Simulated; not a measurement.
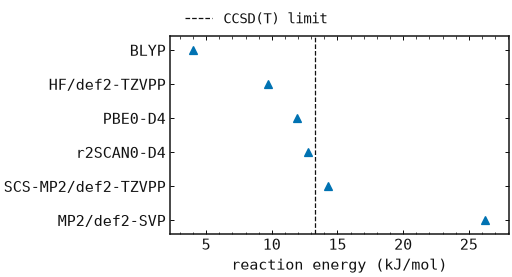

Electronic reaction energy of C₂H₉NSSi (NCC([SiH3])S) + GeH₄S ([SH][GeH3]) → CH₇GeNS (NC[S][GeH3]) + CH₆SSi ([SiH3]CS) (SMILES in brackets) at several levels (functionals in def2-TZVPP unless a basis is named), isolated molecules at PBE0-D4 triple-zeta geometries, minima by their frequencies, no zero-point or thermal terms. The line is frozen-core CCSD(T) at the basis limit (MP2 extrapolated from triple and quadruple zeta, plus CCSD(T) less MP2 in a smaller set). No dispersion term is added to BLYP. The distance of SCS-MP2/def2-TZVPP and MP2/def2-SVP to the limit includes basis error.

Which level comes closest to the line (CCSD(T) limit), and which misses most?

Answer. Closest r2SCAN0-D4 (12.7 kJ/mol), against 13.3 kJ/mol; farthest MP2/def2-SVP (26.2 kJ/mol).

Give the values.

Answer.
```
             level  kJ/mol  less CCSD(T) limit
              BLYP     4.0                −9.3
     HF/def2-TZVPP     9.7                −3.6
           PBE0-D4    11.9                −1.4
        r2SCAN0-D4    12.7                −0.6
SCS-MP2/def2-TZVPP    14.3                 0.9
      MP2/def2-SVP    26.2                12.9
     CCSD(T) limit    13.3                 0.0
```

Caveats: no scalar relativity up to krypton; outer-core shells are correlated without core-valence functions, which makes the correlated values less sure; one conformer of each flexible molecule.
